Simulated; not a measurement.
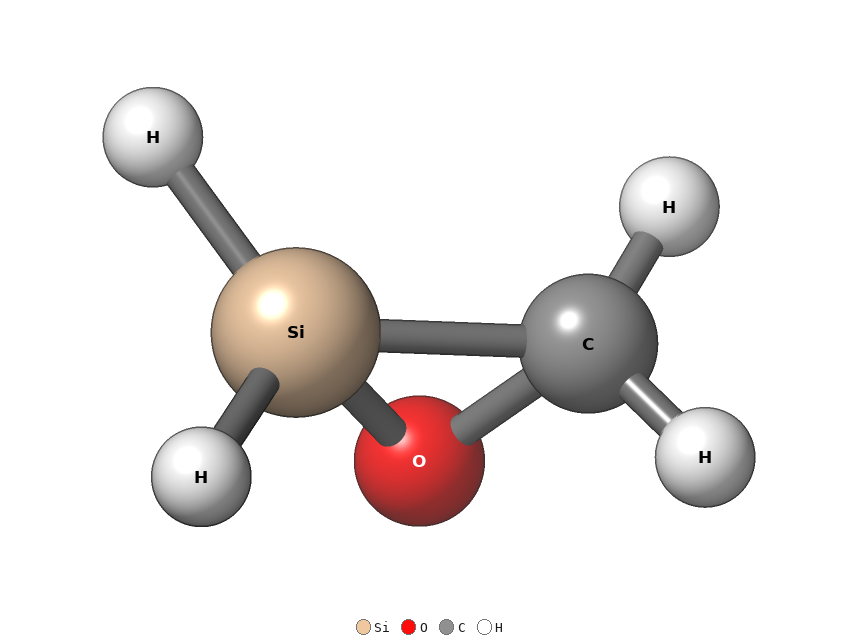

The geometry was computed by an optimisation with PBE0-D4/def2-TZVP. Method: RKS PBE0-D4/def2-TZVP.

What is the dipole moment?

Answer. 1.82 D.

Give the dispersion correction at this level.

Answer. −8.2 kJ/mol.

Time and hardware: the PBE0-D4/def2-TZVP relaxation behind this (7 atoms in its input) needed 6.5 s of wall time on 4 threads of Arm Neoverse V1. The host was shared, so the time is rough. The program was a development build.
